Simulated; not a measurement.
The Am⁷⁷⁺ ion in the configuration [Ar]. Computed with the in-house radial solver: Dirac Kohn-Sham, BLYP, spin-unpolarised, spherical densities, finite nucleus.

```
Z 95
configuration [Ar]
relativity Dirac
functional b88,lyp
spin unpolarised
j_filling energy
nucleus finite rms 5.9048 fm
c 137.035999084
```

Wanted: the number of electrons inside radius r (solid) and the radial density 4πr²ρ (dashed).

The count levels off at 18 electrons. Half of them lie within 0.0663 bohr, 90 % within 0.170 bohr and 99 % within 0.246 bohr. The radial density has minima at 0.0176 and 0.0865 bohr, where the count stands at 2.1 and 10.5; these part the shells that the density resolves.

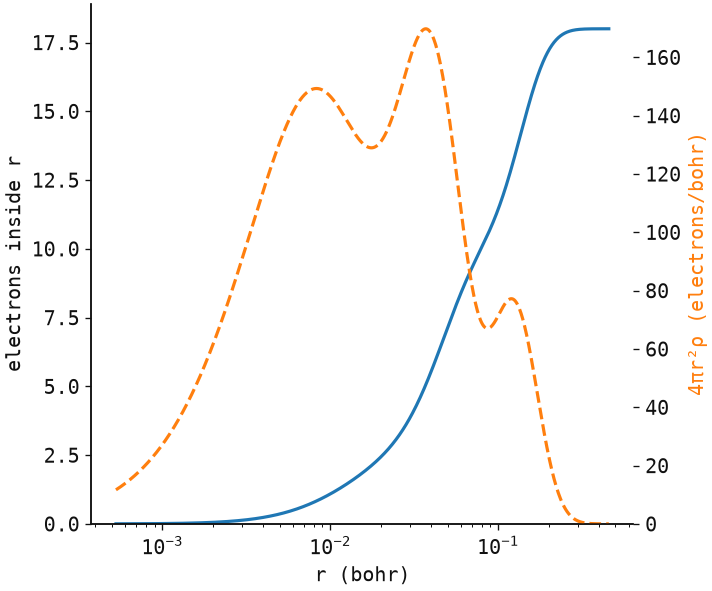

The run behind this needed 0.05 s of wall time on one thread (processor not recorded).
